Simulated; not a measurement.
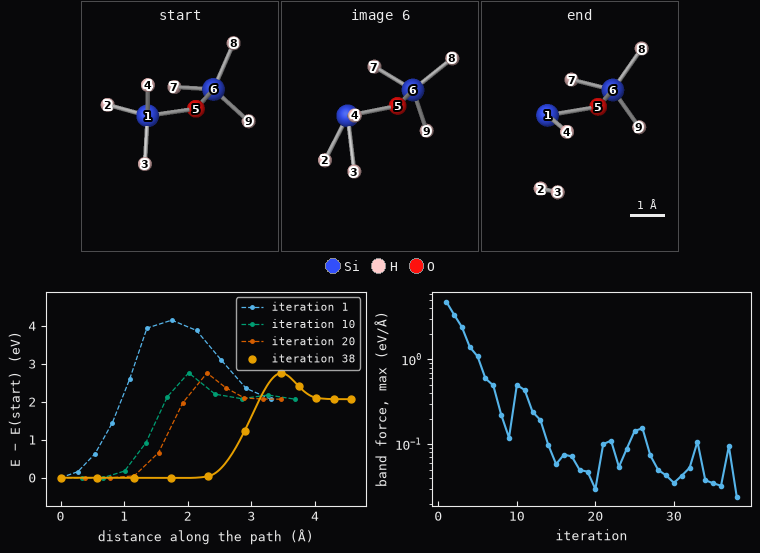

A nudged-elastic-band calculation for Si₂H₆O. Images are numbered from 0 (start) to 10 (end). The plot follows the band through its iterations. The picture is a ball-and-stick view, seen from a free direction.

Theory: RKS PBE0-D4/cc-pVDZ. Run with 9 movable images; climbing image; force threshold 0.03 eV/Å; iteration limit 59; starting path through a guess of the saddle point.

Q: Judge this run.

A: The result is final at these settings. The band converged in 38 iterations. The largest component of the band force went from 4.8 to 0.024 eV/Å. The climbing image converged on the top of the path. Its vibrational analysis gives one imaginary mode (1223i cm⁻¹), as a transition state must have. The first iteration put the highest image at 4.15 eV. Forward barrier 2.76 eV, backward barrier 0.69 eV, with image 6 at the top; the reaction energy is +2.07 eV. Image 2 lies below both ends, at 0.00 eV, which points to an intermediate minimum that so few images don't resolve.

Cost: 17 min on 1 thread of Arm Neoverse V1, on a shared host, peak memory 0.16 GiB.
